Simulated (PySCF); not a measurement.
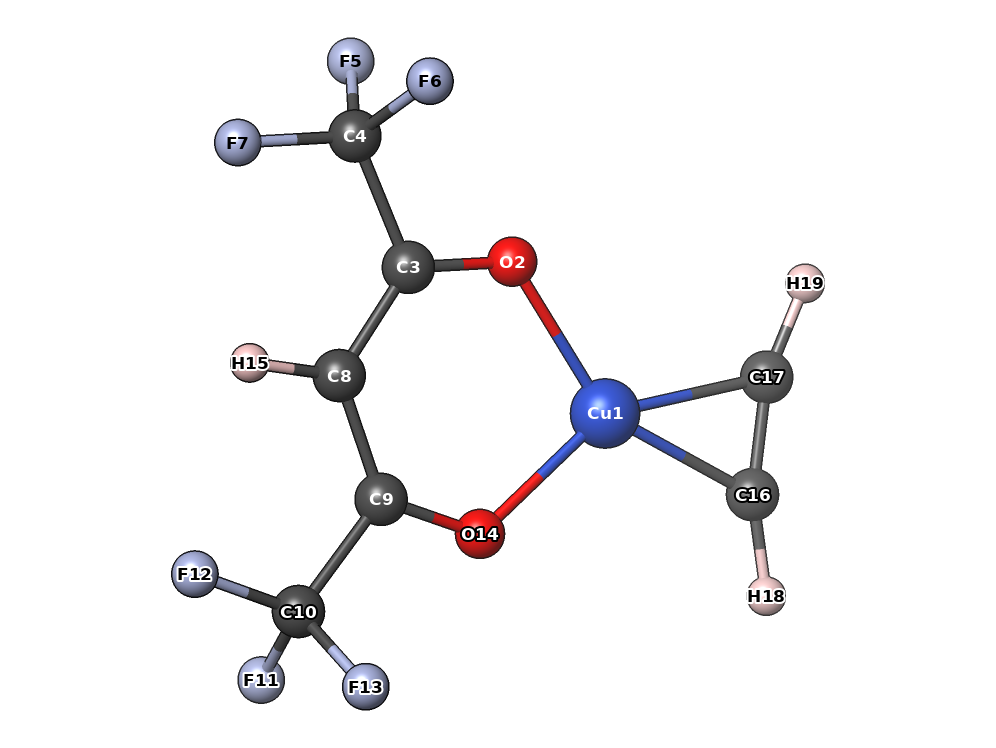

The species is neutral and a spin singlet. The computed structure is the end point of a PBE0-D3(BJ)/def2-SVP optimisation. No frequency run is at hand to confirm it as a minimum. Properties computed with delta-SCF UKS SCAN, pcX-2 on the ionised atom (unc-x2c-TZVPall on a metal), pcseg-1 elsewhere, spin-free X2C (PySCF 2.14.0).

Give the core-electron binding energies (to vacuum; p and d levels without spin–orbit splitting) of Cu1 2p, O2 1s, C3 1s, C4 1s, F5 1s, C8 1s, C16 1s.

```csv
atom,level,binding energy (eV)
Cu1,2p,945.8
O2,1s,538.2
C3,1s,293.3
C4,1s,298.2
F5,1s,694.0
C8,1s,290.7
C16,1s,291.6
```

The PySCF run behind this (19 atoms in its input) took 96 s (wall time) on 2 threads of Intel Xeon 6975P-C, with a peak memory of 1.8 GiB. The host was shared with other jobs, which can slow a run.
